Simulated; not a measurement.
## One crystal, many levels of theory: ZrS2/ZrSe2 (heterobilayer)

Which level of theory is worth its cost for the gap of ZrS2/ZrSe2 (heterobilayer)?

Main program and level: unnamed code; density functionals, hybrids and G0W0, plane waves, PAW.

In doubt: masses and optical values from hybrid runs of this build are listed as unsure (step 6), which bears on the screening that GW takes from such a start.

**1. Starting point**

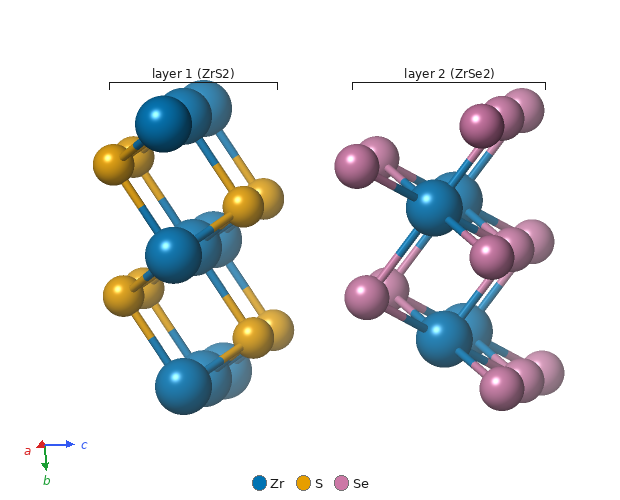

The starting structure, seen from the side, with the c axis across the page (zirconium blue, sulfur orange, selenium pink). 2×2×1 cells are drawn. Bonds to atoms that aren't drawn are left out. Some periodic images of atoms are drawn too.

The cell holds 6 atoms: 2 Zr, 2 S and 2 Se. Cell: a = 3.701 Å, b = 3.701 Å, c = 41.300 Å, α = 90.0°, β = 90.0°, γ = 120.0°. Regions: layer 1 (ZrS2), 3 atoms (1 Zr and 2 S); layer 2 (ZrSe2), 3 atoms (1 Zr and 2 Se). Vacuum lies along c.

The structure was relaxed with PBE-D3(BJ). The runs that relaxed it are not among those shown. The Coulomb interaction is cut off across the vacuum.

**2. PBE on the 6×6×1 mesh**

The cheap functional maps the bands first; the places of the edges decide which points the dearer methods must see.

This step: DFT, PBE, plane waves, PAW; PAW set soft_1.

input.yaml reads:

```yaml
crystal:
  lattice:
    - [3.7013494777, 0.0, 0.0]
    - [-1.8506747389, 3.205462676, 0.0]
    - [0.0, 0.0, 41.3]
  atoms:
    - { symbol: Zr, position: [0.0, 0.0, 0.4252441365] }
    - { symbol: S, position: [0.3333333333, 0.6666666667, 0.4598859232] }
    - { symbol: S, position: [0.6666666667, 0.3333333333, 0.3905660921] }
    - { symbol: Zr, position: [0.3333333333, 0.6666666667, 0.570327652] }
    - { symbol: Se, position: [0.0, 0.0, 0.6094339079] }
    - { symbol: Se, position: [0.6666666667, 0.3333333333, 0.5313117805] }
  periodic: [true, true, false]
kpoints:
  mp_grid: { grid: [6, 6, 1] }
  band_path:
    path:
      - [0, 0, 0]
      - [0.5, 0, 0]
      - [0.3333333333333, 0.3333333333333, 0]
      - [0, 0, 0]
    npoints: 10
hamiltonian:
  xc: pbe
  pseudopotentials: { kind: paw, paw: { folder: soft_1 } }
scf:
  occupations: { method: fermi_dirac, width: 0.02 }
  n_extra_bands: 6
output:
  eigenvalues: true
  write_density: true
  write_potential: true
  elf: true
  volumetric_format: npy
```

Launch:

```sh
$ dft run input.yaml --threads 8 --pin off --max-ram 17510MiB --backend cpu --events-out ev --progress --plain --runs-dir out
```

Numbers of over 12 decimals in the logs are rounded to 6 here.

What it wrote:

```text
scf.n_extra_bands = 6 over 34 filled bands (N_el = 68.0): the run solves 40 bands
Engine: dft, aarch64-unknown-linux-gnu
Pseudopotentials: kind: paw
Pseudopotential: Zr, paw, valence charge 12, recommended cutoff 420 eV (normal), soft_1/Zr.paw
Pseudopotential: S, paw, valence charge 6, recommended cutoff 420 eV (normal), soft_1/S.paw
Pseudopotential: Se, paw, valence charge 16, recommended cutoff 420 eV (normal), soft_1/Se.paw
Functional definition: PBE
  parameter kappa = 0.804
  parameter beta = 0.066725
  exchange = pbe_x(kappa = kappa, mu = beta*pi^2/3)
  correlation = pbe_c(beta = beta)
Crystal: 6 atoms, lattice volume = 490.005 Å³
Basis set: ecut = 420 eV, 9631 PW (Γ)
Bands: 40, of which v1, the nominal top of the filled ones, is band 34 counted from 1 (33 counted from 0)
Symmetry: 6 space group operations
Space group: P3m1 (ITA 156), of the structure as read, at distance tolerance 7.9e-5 Å
k-points: 7 of 36 (time reversal used)
Non-local potential: Zr, projectors of the file, l = 0: 3, l = 1: 2, l = 2: 2, l = 3: 1
Non-local potential: S, projectors of the file, l = 0: 2, l = 1: 2, l = 2: 1
Non-local potential: Se, projectors of the file, l = 0: 2, l = 1: 2, l = 2: 3, l = 3: 1
PAW form: soft (Blöchl's): semilocal exchange-correlation on the pseudo side does not see the compensation charge
PAW one-centre angular grid: Zr, 590 points (default); XC on 64 Gauss nodes
PAW one-centre angular grid: S, 110 points (default); XC on 64 Gauss nodes
PAW one-centre angular grid: Se, 590 points (default); XC on 64 Gauss nodes
Initial wavefunctions: pseudopotential atomic-orbital guess
Functional: x = pbe(κ = 0.804, μ = 0.219515), c = pbe(β = 0.066725)
SCF iter   1: F=—  HF=-21119.936137 eV  |F-HF|=—  |Δ(HF+E_count)|=         —  Δρ=2.41e-2  dr2=4.51e0  ethr=3.10e-3  ⟨swp⟩=12.1  Hψ=1622  notcnv=0
preconditioner: auto → Resta (q_TF=auto, 1.963 Å⁻¹)  ε∞=2.5  [insulator: Δε(μ)=0.728 eV  Ē_g=7.723 eV  σ=0.020 eV  W_gap=1.00  n_scr=30 (ndim 8)  ℏωp=9.5 eV  f_vac=0.691  D(μ)=0.00/eV (n_scr^D=0)  ε∞_Penn≈2.5  vacuum switching on, ρ_ref=4.3e-3 e/Å³]
SCF iter   2: F=—  HF=-21118.748250 eV  |F-HF|=—  |Δ(HF+E_count)|=    1.19e0  Δρ=9.76e-3  dr2=6.87e-1  ethr=3.10e-3  ⟨swp⟩=4.1  Hψ=583  notcnv=0  defer=10
preconditioner: auto → LDOS  [insulator: Δε(μ)=0.164 eV  Ē_g=6.981 eV  σ=0.020 eV  W_gap=0.96  n_scr=30 (ndim 8)  ℏωp=9.5 eV  f_vac=0.691  D(μ)=0.31/eV (n_scr^D=4)  ε∞_Penn≈2.8  β→1.0]
SCF iter   3: F=—  HF=-21118.810931 eV  |F-HF|=—  |Δ(HF+E_count)|=   6.27e-2  Δρ=6.20e-3  dr2=8.23e-1  ethr=1.01e-3  ⟨swp⟩=5.3  Hψ=752  notcnv=0  defer=10
SCF iter   4: F=—  HF=-21118.656748 eV  |F-HF|=—  |Δ(HF+E_count)|=   1.54e-1  Δρ=1.93e-3  dr2=4.51e-2  ethr=1.01e-3  ⟨swp⟩=3.9  Hψ=520  notcnv=0  defer=9
SCF iter   5: F=—  HF=-21118.652474 eV  |F-HF|=—  |Δ(HF+E_count)|=   4.27e-3  Δρ=7.28e-4  dr2=1.10e-2  ethr=6.63e-5  ⟨swp⟩=4.1  Hψ=550  notcnv=0  defer=8
SCF iter   6: F=—  HF=-21118.651072 eV  |F-HF|=—  |Δ(HF+E_count)|=   1.40e-3  Δρ=1.74e-4  dr2=4.53e-4  ethr=1.62e-5  ⟨swp⟩=3.1  Hψ=513  notcnv=0  defer=8
SCF iter   7: F=—  HF=-21118.651086 eV  |F-HF|=—  |Δ(HF+E_count)|=   1.38e-5  Δρ=8.97e-5  dr2=1.19e-4  ethr=6.67e-7  ⟨swp⟩=3.1  Hψ=493  notcnv=0  defer=8
SCF iter   8: F=—  HF=-21118.651113 eV  |F-HF|=—  |Δ(HF+E_count)|=   2.68e-5  Δρ=5.46e-5  dr2=1.52e-4  ethr=1.75e-7  ⟨swp⟩=3.1  Hψ=460  notcnv=0  defer=8
SCF iter   9: F=—  HF=-21118.651100 eV  |F-HF|=—  |Δ(HF+E_count)|=   1.32e-5  Δρ=1.63e-5  dr2=2.42e-5  ethr=1.75e-7  ⟨swp⟩=2.1  Hψ=350  notcnv=0  defer=8
SCF iter  10: F=—  HF=-21118.651261 eV  |F-HF|=—  |Δ(HF+E_count)|=   1.62e-4  Δρ=9.41e-6  dr2=6.93e-6  ethr=3.56e-8  ⟨swp⟩=2.3  Hψ=360  notcnv=0  defer=8
SCF iter  11: F=—  HF=-21118.651260 eV  |F-HF|=—  |Δ(HF+E_count)|=   8.15e-7  Δρ=5.24e-6  dr2=6.01e-7  ethr=1.02e-8  ⟨swp⟩=2.7  Hψ=377  notcnv=0  defer=8
SCF iter  12: F=-21118.651260 eV  HF=-21118.651260 eV  |F-HF|=3.02e-8  |Δ(HF+E_count)|=   6.36e-8  Δρ=2.24e-6  dr2=5.50e-8  ethr=1.47e-10  ⟨swp⟩=11.9  Hψ=1295  notcnv=0
SCF 1 converged in 12 iterations: F = -21118.651260 eV  dr2 = 5.50e-8
[...]
NSCF: frozen V_eff on 31 k-points
WARN: The output density's exchange-correlation potential varies sharply where the density is thin. Do not read a vacuum level from v_tot or v_xc, or from such a field of the output density. On a cell that repeats whose density bears no net charge and no dipole along the vacuum's axis use v_es (v_loc + v_h of the components); under efield.dipole_correction with no amplitude use v_es + v_field, which holds any externa [...]
SCF converged after 12 iterations
Free energy (F): -21118.651260 eV
Harris-Foulkes:  -21118.651260 eV  (|F-HF|=3.02e-8)
Internal energy: -21118.650995 eV  (E = F + TS)
E sigma→0 (E₀):  -21118.651128 eV
Entropy (-TS):   -0.000266 eV (-0.044 meV/atom)
Fermi energy:    -5.344090 eV
--- Per-component energies (eV) ---
  E_band       = -2008.600443
  E_kinetic    = 1064.897756
  E_local      = -243910.338946  (includes V_loc(G=0)·N_el)
  E_nonlocal   = -494.733134
  E_hartree    = 121314.045093
  E_xc         = -659.476025
  E_vxc        = -714.206060  (∫ρ·V_xc dr)
  E_paw        = -11403.571639  (= ΣΔE_a)
  E_vpaw       = -582.346748  (= ΣTr[D̂ρ^β])
  E_aug_tail   = -0.000797  (compensation charges beyond the density's cutoff)
  E_ewald      = 112970.526698
  E_smearing   = -0.000266  (= −TS)
  E_closure    = 0.000000  (closes the sum)
  Σ components = -21118.651260   (vs F -21118.651260, Δ=0.00e0)
--- Band table (eV; the first three rows and the last of 7) ---
  k-point 0: bands = [... 30 lower, -6.4963, -6.4104, -5.4361, -5.4361, -4.7768, -4.7768, -4.3790, -4.3790, ... 2 higher]
  k-point 1: bands = [... 30 lower, -7.0483, -6.8325, -6.2145, -6.1473, -4.7309, -4.4960, -4.0645, -3.5932, ... 2 higher]
  k-point 2: bands = [... 30 lower, -7.4439, -7.1619, -6.8004, -6.5335, -5.0613, -5.0088, -3.3517, -3.0390, ... 2 higher]
  k-point 6: bands = [... 30 lower, -7.9523, -7.7724, -7.7704, -7.4762, -4.1318, -3.4877, -3.3049, -3.2702, ... 2 higher]
```

Wall time 7 s (8 threads of Arm Neoverse V1, shared host); peak memory 1.4 GiB; 53 s of CPU time.

The column dr2 measures how far the density is from self-consistency, as an energy; F and HF (Harris–Foulkes) agree once it is small.

Numbers from this step:

```yaml
filled_bands: 34
gap: 0.1950 eV
valence_top_at: Γ
conduction_bottom_at: M
least_direct_gap: 0.6593 eV
cell_height: 41.3 Å
thickness_between_outer_atoms: 9.039 Å
ionisation_potential_top_face: 5.397 eV
electron_affinity_top_face: 5.202 eV
```

The gap is indirect, with the least direct gap 0.46 eV higher.

**3. PBE+SOC on the 6×6×1 mesh**

The many-body steps leave out spin-orbit coupling, so its effect is taken from a two-component run, with twice the bands.

This step: DFT, PBE with spin-orbit coupling, plane waves, PAW; PAW set soft_1.

Edit input.yaml of step 2 so:

```diff
@@ -16,19 +16,14 @@
   band_path:
-    path:
-      - [0, 0, 0]
-      - [0.5, 0, 0]
-      - [0.3333333333333, 0.3333333333333, 0]
-      - [0, 0, 0]
-    npoints: 10
+    path: [[0.0, 0.0, 0.0], [0.5, 0.0, 0.0], [0.3333333333, 0.3333333333, 0.0]]
+    npoints: 1
 hamiltonian:
   xc: pbe
-  pseudopotentials: { kind: paw, paw: { folder: soft_1 } }
+  pseudopotentials: { kind: paw_fr, paw: { folder: soft_1 } }
 scf:
   occupations: { method: fermi_dirac, width: 0.02 }
-  n_extra_bands: 6
+  n_extra_bands: 12
+magnetization:
+  noncollinear: true
+  spin_orbit: true
 output:
   eigenvalues: true
-  write_density: true
-  write_potential: true
-  elf: true
-  volumetric_format: npy
```

What it wrote:

```text
[...]
non-collinear run that drives no moment, with spin-orbit: no starting moment large enough to seed its density (crystal.atoms[].spin), no starting occupations that ask for one, no magnetisation constraint and no magnetic field, so the semilocal B_xc is pinned to zero
Crystal: 6 atoms, lattice volume = 490.005 Å³
Basis set: ecut = 420 eV, 9631 PW (Γ)
Bands: 80, of which v1, the nominal top of the filled ones, is band 68 counted from 1 (67 counted from 0)
Symmetry: 6 space group operations + 6 with time reversal
[...]
k-points: 7 of 36 (time reversal used)
Projection manifold: j_resolved (fully-relativistic pseudo-atomic orbitals)
[...]
SCF iter   1: F=—  HF=-21121.991995 eV  |F-HF|=—  |Δ(HF+E_count)|=         —  Δρ=2.41e-2  dr2=4.52e0  dr2_m=0.00e0 (ungated)  ethr=3.10e-3  |M|=0.00e0 ∫|m|=0.00e0 μB  |m|>n=0.0e0 m-floor=0.0e0 τ_xc=0.0e0  β_m=0.30  ⟨swp⟩=11.1  Hψ=3357  notcnv=0
[...]
site 2: m = (+0.0000, +0.0000, +0.0000) μB, |m| = 0.0000 μB  (R = 1.06 Å)
  site 3: m = (+0.0000, +0.0000, +0.0000) μB, |m| = 0.0000 μB  (R = 1.10 Å)
  site 4: m = (+0.0000, +0.0000, +0.0000) μB, |m| = 0.0000 μB  (R = 1.10 Å)
  site 5: m = (+0.0000, +0.0000, +0.0000) μB, |m| = 0.0000 μB  (R = 1.10 Å)
Free energy (F): -21120.704333 eV
[...]
Internal energy: -21120.702215 eV  (E = F + TS)
E sigma→0 (E₀):  -21120.703274 eV
Entropy (-TS):   -0.002119 eV (-0.353 meV/atom)
Fermi energy:    -5.285159 eV
[...]
--- Band table (eV; the first three rows and the last of 7) ---
  k-point 0: bands = [... 64 lower, -5.5812, -5.5812, -5.2949, -5.2949, -4.7664, -4.7664, -4.7615, -4.7615, ... 8 higher]
  k-point 1: bands = [... 64 lower, -6.3048, -6.2669, -6.0864, -6.0786, -4.7192, -4.7176, -4.5009, -4.4986, ... 8 higher]
  k-point 2: bands = [... 64 lower, -6.8513, -6.8450, -6.5070, -6.5065, -5.0567, -5.0540, -5.0078, -5.0041, ... 8 higher]
  k-point 6: bands = [... 64 lower, -7.7785, -7.7724, -7.4860, -7.4630, -4.1196, -4.1193, -3.4933, -3.4883, ... 8 higher]
[key lines of the parts left out:]
SCF converged after 13 iterations
Magnetization: |M| = 0.0000 μB,  M = (+0.0000, +0.0000, +0.0000) μB
```

Elapsed: 24 s, on 8 threads; peak memory 4 GiB; 3.1 min of CPU time.

Numbers from this step:

```
gap                             : 0.04999 eV
valence top at                  : Γ
conduction bottom at            : M
least direct gap                : 0.5285 eV
cell height                     : 41.3 Å
thickness between outer atoms   : 9.039 Å
ionisation potential (top face) : 5.244 eV
electron affinity (top face)    : 5.194 eV
```

The gap stands −0.14 eV against PBE.

**4. HSE06 on the 6×6×1 mesh**

The screened hybrid is the usual rung above semilocal functionals: a quarter of exact exchange, cut off beyond a few ångström.

This step: DFT, HSE06, plane waves, PAW; PAW set soft_1.

Edit input.yaml of step 3 so:

```diff
@@ -19,10 +19,7 @@
 hamiltonian:
-  xc: pbe
-  pseudopotentials: { kind: paw_fr, paw: { folder: soft_1 } }
+  xc: hse06
+  pseudopotentials: { kind: paw, paw: { folder: soft_1 } }
 scf:
-  occupations: { method: fermi_dirac, width: 0.02 }
-  n_extra_bands: 12
-magnetization:
-  noncollinear: true
-  spin_orbit: true
+  occupations: { method: fixed }
+  n_extra_bands: 6
 output:
```

What it wrote:

```text
[...]
davidson cushion auto → on  (no smearing: the cushion is to keep the highest requested band from converging to the state above it; pin scf.eigensolver.cushion to override)
Crystal: 6 atoms, lattice volume = 490.005 Å³
Basis set: ecut = 420 eV, 9631 PW (Γ)
Bands: 40, of which v1, the nominal top of the filled ones, is band 34 counted from 1 (33 counted from 0)
[... 1 set-up line as in the run before ...]
[...]
k-points: 7 of 36 (time reversal used)
[...]
k-point 0: bands = [... 30 lower, -7.1656, -7.0148, -5.9504, -5.9504, -4.5317, -4.5317, -4.1445, -4.1445, ... 2 higher]
  k-point 1: bands = [... 30 lower, -7.7374, -7.5078, -6.8118, -6.6818, -4.5118, -4.2847, -3.7695, -3.3077, ... 2 higher]
  k-point 2: bands = [... 30 lower, -8.2229, -7.8950, -7.4706, -7.1740, -4.8971, -4.8449, -2.9480, -2.6167, ... 2 higher]
  k-point 6: bands = [... 30 lower, -8.8341, -8.5589, -8.5501, -8.2711, -3.8097, -3.1375, -2.9198, -2.8791, ... 2 higher]
  the weakly bound empty levels are not read free of the cell's end (exact_exchange)
[key lines of the parts left out:]
Free energy (F): -21127.934974 eV
Fermi energy:    -5.950401 eV
```

Wall time 99 s (8 threads); peak memory 8.7 GiB; 12 min of CPU time.

This step gave:

- gap: 0.8264 eV
- valence top at: Γ
- conduction bottom at: M
- least direct gap: 1.419 eV
- ionisation potential (top face): 5.930 eV
- electron affinity (top face): 5.104 eV

The gap stands +0.63 eV against PBE.

**5. G0W0@PBE, 6×6×1 mesh, 722 empty bands, screening to 75 eV, PAW set soft_1 files**

G0W0 replaces the xc potential by the self-energy, built once from these orbitals. Only a window of levels is corrected, while the sums run over the empty bands that the input names. This step takes PAW set soft_1 files.

This step: G0W0 on PBE, plane waves, PAW; PAW set soft_1.

Edit input.yaml of step 4 so:

```diff
@@ -15,7 +15,4 @@
   mp_grid: { grid: [6, 6, 1] }
-  band_path:
-    path: [[0.0, 0.0, 0.0], [0.5, 0.0, 0.0], [0.3333333333, 0.3333333333, 0.0]]
-    npoints: 1
 hamiltonian:
-  xc: hse06
+  xc: pbe
   pseudopotentials: { kind: paw, paw: { folder: soft_1 } }
@@ -23,4 +20,8 @@
   occupations: { method: fixed }
-  n_extra_bands: 6
-output:
-  eigenvalues: true
+  convergence: { dr2_threshold: 1.0e-10 }
+gw:
+  n_empty_bands: 722
+  ecut_chi: 75.0
+  qp_bands: [v2, c2]
+  qp_kpoints: band_edges
+  screening: { model: contour_deformation }
```

What it wrote:

```text
[...]
Crystal: 6 atoms, lattice volume = 490.005 Å³
Basis set: ecut = 420 eV, 9631 PW (Γ)
Bands: 41, of which v1, the nominal top of the filled ones, is band 34 counted from 1 (33 counted from 0)
[... 1 set-up line as in the run before ...]
[...]
k-points: 7 of 36 (time reversal used)
[...]
1    36     -4.4952   -10.3908    -4.5594   -15.4276  0.6940    -4.0028    -4.0178  root
[...]
3    33     -7.0781   -17.2251     2.2255   -14.5970  0.6822    -7.4921    -7.4807  root
     3    34     -6.5067   -17.4552     1.9516   -15.1220  0.6971    -6.8973    -6.8883  root
     3    35     -5.2403   -10.2336    -3.9904   -14.6337  0.7043    -4.8215    -4.8306  root
     3    36     -5.2042   -10.1163    -4.1702   -14.8055  0.7026    -4.6683    -4.6853  root
[key lines of the parts left out:]
SCF converged after 15 iterations
Free energy (F): -21118.651215 eV
Fermi energy:    -5.434580 eV
```

It took 14 min on 8 threads; peak memory 14 GiB.

This step gave:

```
bands summed                                 : 756
plane waves in the screening matrix          : 761
G0W0 gap on the mesh                         : 0.8935 eV
k of the valence top                         : 0, 0, 0
k of the conduction bottom                   : 0, -0.5, 0
starting gap on the mesh                     : 0.1943 eV
least direct G0W0 gap on the computed points : 1.590 eV
```

The gap on the mesh goes from 0.19 eV to 0.89 eV, a correction of +0.70 eV. Between the two edge states, bare exchange in place of the xc potential would open the gap by 6.10 eV, and correlation takes back 5.40 eV.

**6. G0W0@HSE06, 6×6×1 mesh, 335 empty bands, screening to 45 eV, PAW set soft_1 files**

One-shot GW remembers its start. Another functional's orbitals and levels show by how much. Bands and cutoff are not those of the step before, so part of the change comes from them.

This step: G0W0 on HSE06, plane waves, PAW; PAW set soft_1.

Edit input.yaml of step 5 so:

```diff
@@ -16,3 +16,3 @@
 hamiltonian:
-  xc: pbe
+  xc: hse06
   pseudopotentials: { kind: paw, paw: { folder: soft_1 } }
@@ -20,6 +20,5 @@
   occupations: { method: fixed }
-  convergence: { dr2_threshold: 1.0e-10 }
 gw:
-  n_empty_bands: 722
-  ecut_chi: 75.0
+  n_empty_bands: 335
+  ecut_chi: 45
   qp_bands: [v2, c2]
```

What it wrote:

```text
[...]
Crystal: 6 atoms, lattice volume = 490.005 Å³
Basis set: ecut = 420 eV, 9631 PW (Γ)
Bands: 41, of which v1, the nominal top of the filled ones, is band 34 counted from 1 (33 counted from 0)
[... 1 set-up line as in the run before ...]
[...]
k-points: 7 of 36 (time reversal used)
[...]
1    35     -4.5119    -9.7795    -4.1269   -14.5417  0.7579    -3.8641    -3.8767  root
     1    36     -4.2846    -9.9390    -4.1149   -14.5750  0.7505    -3.7554    -3.7636  root
[...]
3    33     -7.8072   -17.2696     2.1798   -15.2062  0.7440    -7.6913    -7.6908  root
     3    34     -7.1820   -17.5140     1.9916   -15.6698  0.7548    -7.0353    -7.0347  root
     3    35     -5.1239    -9.7247    -3.6547   -13.8815  0.7599    -4.6150    -4.6218  root
     3    36     -5.0471    -9.6146    -3.7678   -13.9827  0.7619    -4.4363    -4.4468  root
[key lines of the parts left out:]
Free energy (F): -21127.934974 eV
Fermi energy:    -5.950363 eV
```

Run time: 8.6 min. Hardware: 8 threads; peak memory 8.7 GiB.

This step gave:

```yaml
bands_summed: 369
plane_waves_in_the_screening_matrix: 309
g0w0_gap_on_the_mesh: 1.123 eV
k_of_the_valence_top: 0, 0, 0
k_of_the_conduction_bottom: 0, -0.5, 0
starting_gap_on_the_mesh: 0.8265 eV
least_direct_g0w0_gap_on_the_computed_points: 1.879 eV
```

Against the run with 6×6×1 mesh, 722 empty bands, screening to 75 eV, PAW set soft_1 files on PBE, the gap moves by +0.23 eV, while the start moved by +0.63 eV.

**7. Gap and cost by level**

Times are wall times on 8 threads of Arm Neoverse V1, shared host, good to a factor of about two. G0W0 rows are gaps on the mesh, lowered by the amount that the mesh misses the start's edges, a rough step that assumes the same correction there, and left as they are where G0W0 moved an edge. Each GW time includes its own self-consistent start, and the row with a band path holds that path's cost.

```csv
level,mesh,"empty bands, cutoff",gap (eV),least direct gap (eV),time
PBE,6×6×1,-,0.19,0.66,7 s
PBE+SOC,6×6×1,-,0.05,0.53,24 s
HSE06,6×6×1,-,0.83,1.42,99 s
G0W0@PBE,6×6×1,"722, 75 eV",0.89,-,14 min
G0W0@HSE06,6×6×1,"335, 45 eV",1.12,-,8.6 min
```

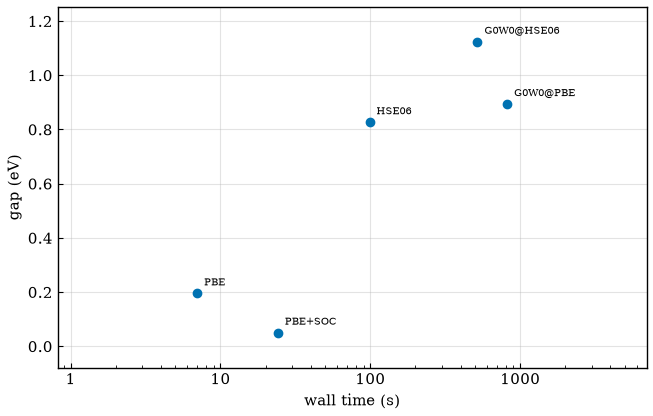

Gap against wall time for each level.

**8. Summary of results**

| Quantity | Value |
| --- | --- |
| PBE | 0.19 eV |
| PBE+SOC | 0.05 eV |
| HSE06 | 0.83 eV |
| G0W0@PBE | 0.89 eV (756 bands) |
| G0W0@HSE06 | 1.12 eV (369 bands) |
| how G0W0 is read | gap on the mesh, lowered by the amount that the mesh misses the start's edges, a rough step that assumes the same correction there |
| known limits | not at the basis limit; coarse mesh for a sheet; no spin-orbit coupling |

What this shows: The lowest rung within 0.25 eV of G0W0@PBE is HSE06 (0.83 eV). Of the functionals, HSE06 lies nearest G0W0@PBE (−0.07 eV), at 0.12 times its time. The G0W0 values span 0.23 eV over their starting points, which themselves span 0.63 eV; the highest and lowest are at different counts of bands, so the spread is not like for like. Spin-orbit coupling changes the PBE gap by −0.14 eV; only rows marked SOC hold it. The G0W0 rows differ in bands and cutoff, so their differences hold a basis part of either sign. Bands and cutoff are finite, so the gap is not at the basis limit. The miss can reach some tenths of an eV and take either sign; the mesh is an error of its own. The mesh in the plane is coarse for a sheet; gap and any exciton binding can still move on denser ones.

[Paths, hosts, dates, memory and timing lines, banners, echoed tables and standing remarks are left out of the program output.]

[Logs are printed without paths, hosts, clocks, repeated set-up lines and the standing remarks that a program may print on its own settings, such as how far it seeks lower states.]

[Runs of the session that timed out or met a known fault of the program may be left out.]

[Cells called generated may have been cut or substituted from an entry of the Crystallography Open Database or the Materials Project.]

[Hosts, paths, dates, database ids (printed as entryN), source tags and the programs' standing remarks are cut or masked in the printed files.]
